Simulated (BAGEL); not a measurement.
# PBE0/def2-SVP (density fitting with cc-pvqz-jkfit) run of C3H3BN2 (SMILES CB(C#N)C#N)

What is the energy change on altering one bond length of C3H3BN2 at PBE0/def2-SVP (density fitting with cc-pvqz-jkfit)? 

The results are computed with BAGEL 1.2.2.

3 further runs of the same task are left out: 2 that didn't finish, 1 set aside as unsound or not needed.

### 1 Starting point

C3H3BN2 has 9 atoms, charge 0, and is taken as a singlet. As SMILES, `CB(C#N)C#N`. Geometry: relaxed at PBE0-D4/def2-TZVP.

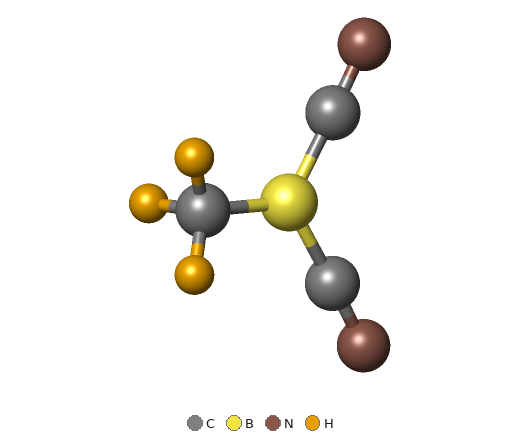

Viewed from a chosen angle; carbon grey, boron yellow, nitrogen brown, hydrogen amber.

### 2 The energy at PBE0/def2-SVP (density fitting with cc-pvqz-jkfit)

The input, dft.json:

```json
{ "bagel": [

{
  "title": "molecule",
  "basis": "svp",
  "df_basis": "cc-pvqz-jkfit",
  "angstrom": "true",
  "geometry": [
    { "atom": "C", "xyz": [      -0.394000,      -0.580900,       0.985200 ] },
    { "atom": "B", "xyz": [       0.161500,       0.158400,      -0.251000 ] },
    { "atom": "C", "xyz": [       0.828000,      -0.599000,      -1.404100 ] },
    { "atom": "N", "xyz": [       1.327400,      -1.198500,      -2.252300 ] },
    { "atom": "C", "xyz": [       0.022200,       1.676300,      -0.406500 ] },
    { "atom": "N", "xyz": [      -0.094800,       2.819700,      -0.490600 ] },
    { "atom": "H", "xyz": [      -1.433900,      -0.843700,       0.730200 ] },
    { "atom": "H", "xyz": [       0.116700,      -1.521300,       1.194100 ] },
    { "atom": "H", "xyz": [      -0.444700,       0.042800,       1.878000 ] }
  ]
},

{ "title": "ks", "xc_func": "pbe0" },

{ "title": "print", "file": "orbitals.molden", "orbitals": "true" }

]}
```

The run is started by

```
$ BAGEL_NUM_THREADS=1 BAGEL dft.json > dft.out
```

Standard output:

```text
* using 1 threads per process

  ===============================================================
  ===============================================================

  *** Geometry ***

  { "atom" : "C", "xyz" : [     -0.744552,     -1.097742,      1.861758 ] },
  { "atom" : "B", "xyz" : [      0.305191,      0.299333,     -0.474321 ] },
  { "atom" : "C", "xyz" : [      1.564693,     -1.131946,     -2.653364 ] },
  { "atom" : "N", "xyz" : [      2.508422,     -2.264837,     -4.256230 ] },
  { "atom" : "C", "xyz" : [      0.041952,      3.167748,     -0.768174 ] },
  { "atom" : "N", "xyz" : [     -0.179146,      5.328461,     -0.927100 ] },
  { "atom" : "H", "xyz" : [     -2.709678,     -1.594362,      1.379878 ] },
  { "atom" : "H", "xyz" : [      0.220531,     -2.874840,      2.256522 ] },
  { "atom" : "H", "xyz" : [     -0.840361,      0.080880,      3.548906 ] },

  Number of auxiliary basis functions:      789

  Since a DF basis is specified, we compute 2- and 3-index integrals:
    o Being stored without compression. Storage requirement is 0.062 GB

  Number of basis functions:       99
  Number of electrons      :       40

    * METHOD: MOLECULE                             0.49

  *** Kohn-Sham DFT ***

    * Removing 17396 points whose weight is below 1.00e-10
    * Grid points: 116758

  === Nuclear Repulsion ===
   159.2929053776

       - DIIS with orbital gradients will be used.

  === KS iteration (pbe0 / svp) ===
      0       -212.63818584          0.12011072           0.58
      1       -178.04655746          0.13715851           0.42
      2       -216.98702867          0.11451878           0.41
      3       -238.96207167          0.12019727           0.51
      4       -248.72599554          0.04496250           0.40
      5       -249.04246722          0.03877757           0.45
      6       -249.73136041          0.01807898           0.40
      7       -249.83503978          0.01417988           0.41
      8       -249.93163516          0.00805045           0.39
      9       -249.96379286          0.00173250           0.39
     10       -249.96563511          0.00012743           0.39
     11       -249.96562573          0.00020296           0.38
     12       -249.96564588          0.00006282           0.40
     13       -249.96564804          0.00002289           0.39
     14       -249.96564829          0.00000985           0.39
     15       -249.96564835          0.00000210           0.39
     16       -249.96564835          0.00000096           0.39
     17       -249.96564835          0.00000039           0.39
     18       -249.96564835          0.00000042           0.40
     19       -249.96564835          0.00000011           0.39
     20       -249.96564835          0.00000007           0.39
     21       -249.96564835          0.00000002           0.39
     22       -249.96564835          0.00000001           0.40
    * SCF iteration converged.

    * Permanent dipole moment:
           (    0.527202,     0.674870,    -1.111565) a.u.

    * METHOD: KS                                  10.02

    * METHOD: PRINT                                0.01

  ===============================================================
```

It took 11 s on 1 thread of Intel Xeon 6975P-C (Granite Rapids), shared host; peak memory 0.54 GiB.

### 3 The distorted shape

The input, job.json:

```json
{ "bagel": [

{
  "title": "molecule",
  "basis": "svp",
  "df_basis": "cc-pvqz-jkfit",
  "angstrom": true,
  "geometry": [
    { "atom": "C", "xyz": [      -0.649357,      -0.110688,       0.880747 ] },
    { "atom": "B", "xyz": [      -0.093857,       0.628612,      -0.355453 ] },
    { "atom": "C", "xyz": [       0.572643,      -0.128788,      -1.508553 ] },
    { "atom": "N", "xyz": [       1.072043,      -0.728288,      -2.356753 ] },
    { "atom": "C", "xyz": [      -0.233157,       2.146512,      -0.510953 ] },
    { "atom": "N", "xyz": [      -0.350157,       3.289912,      -0.595053 ] },
    { "atom": "H", "xyz": [      -1.689257,      -0.373488,       0.625747 ] },
    { "atom": "H", "xyz": [       0.116700,      -1.521300,       1.194100 ] },
    { "atom": "H", "xyz": [      -0.700057,       0.513012,       1.773547 ] }
  ]
},

{
  "title": "ks",
  "xc_func": "pbe0"
},

{
  "title": "print",
  "file": "orbitals.molden",
  "orbitals": true
}

]}
```

The run is started by

```
$ BAGEL_NUM_THREADS=1 BAGEL job.json > job.out
```

Standard output:

```text
* using 1 threads per process

  ===============================================================
  ===============================================================

  *** Geometry ***

  { "atom" : "C", "xyz" : [     -1.227107,     -0.209170,      1.664371 ] },
  { "atom" : "B", "xyz" : [     -0.177364,      1.187905,     -0.671709 ] },
  { "atom" : "C", "xyz" : [      1.082138,     -0.243374,     -2.850752 ] },
  { "atom" : "N", "xyz" : [      2.025868,     -1.376265,     -4.453618 ] },
  { "atom" : "C", "xyz" : [     -0.440603,      4.056320,     -0.965561 ] },
  { "atom" : "N", "xyz" : [     -0.661701,      6.217033,     -1.124487 ] },
  { "atom" : "H", "xyz" : [     -3.192233,     -0.705790,      1.182490 ] },
  { "atom" : "H", "xyz" : [      0.220531,     -2.874840,      2.256522 ] },
  { "atom" : "H", "xyz" : [     -1.322916,      0.969452,      3.351518 ] },

  Number of auxiliary basis functions:      789

  Since a DF basis is specified, we compute 2- and 3-index integrals:
    o Being stored without compression. Storage requirement is 0.062 GB

  Number of basis functions:       99
  Number of electrons      :       40

    * METHOD: MOLECULE                             0.50

  *** Kohn-Sham DFT ***

    * Removing 16838 points whose weight is below 1.00e-10
    * Grid points: 117316

  === Nuclear Repulsion ===
   157.7106415894

       - DIIS with orbital gradients will be used.

  === KS iteration (pbe0 / svp) ===
      0       -212.39057867          0.12061830           0.56
      1       -175.82693667          0.14223621           0.44
      2       -208.01880626          0.12478308           0.39
      3       -218.70260569          0.12465828           0.50
      4       -232.75985889          0.09575747           0.41
      5       -245.95232820          0.06517922           0.43
      6       -249.50987045          0.02595217           0.40
      7       -249.52405152          0.02535192           0.40
      8       -249.86336978          0.00678950           0.40
      9       -249.87945289          0.00401622           0.41
     10       -249.88863697          0.00131416           0.40
     11       -249.88946961          0.00052770           0.39
     12       -249.88964735          0.00019258           0.40
     13       -249.88966813          0.00005413           0.40
     14       -249.88966925          0.00003687           0.39
     15       -249.88966966          0.00002488           0.40
     16       -249.88967001          0.00000283           0.40
     17       -249.88967001          0.00000381           0.39
     18       -249.88967001          0.00000039           0.39
     19       -249.88967001          0.00000020           0.40
     20       -249.88967001          0.00000008           0.39
     21       -249.88967001          0.00000004           0.40
     22       -249.88967001          0.00000002           0.40
     23       -249.88967001          0.00000001           0.39
    * SCF iteration converged.

    * Permanent dipole moment:
           (    0.556594,     0.600413,    -1.094663) a.u.

    * METHOD: KS                                  10.45

    * METHOD: PRINT                                0.01

  ===============================================================
```

Wall time 11 s (1 thread of Intel Xeon 6975P-C (Granite Rapids), shared host); peak memory 0.55 GiB.

### 4 What came out

Level: PBE0/def2-SVP (density fitting with cc-pvqz-jkfit).

```
                                                         quantity          value
                                        first shape: total energy  -249.96565 Eh
                                       first shape: dipole moment         3.57 D
                                         first shape: HOMO energy      -10.14 eV
                                         first shape: LUMO energy       -3.66 eV
                                       first shape: HOMO–LUMO gap        6.48 eV
                                    distorted shape: total energy  -249.88967 Eh
                                   distorted shape: dipole moment         3.47 D
                                     distorted shape: HOMO energy       -9.91 eV
                                     distorted shape: LUMO energy       -3.75 eV
                                   distorted shape: HOMO–LUMO gap        6.16 eV
energy change with the C1–H8 bond stretched from 1.090 to 1.635 Å       2.067 eV
```

What this shows: With the C1–H8 bond stretched from 1.090 to 1.635 Å the energy rises by 2.07 eV (48 kcal/mol). The first shape isn't relaxed at this level, so the change isn't measured from a minimum.
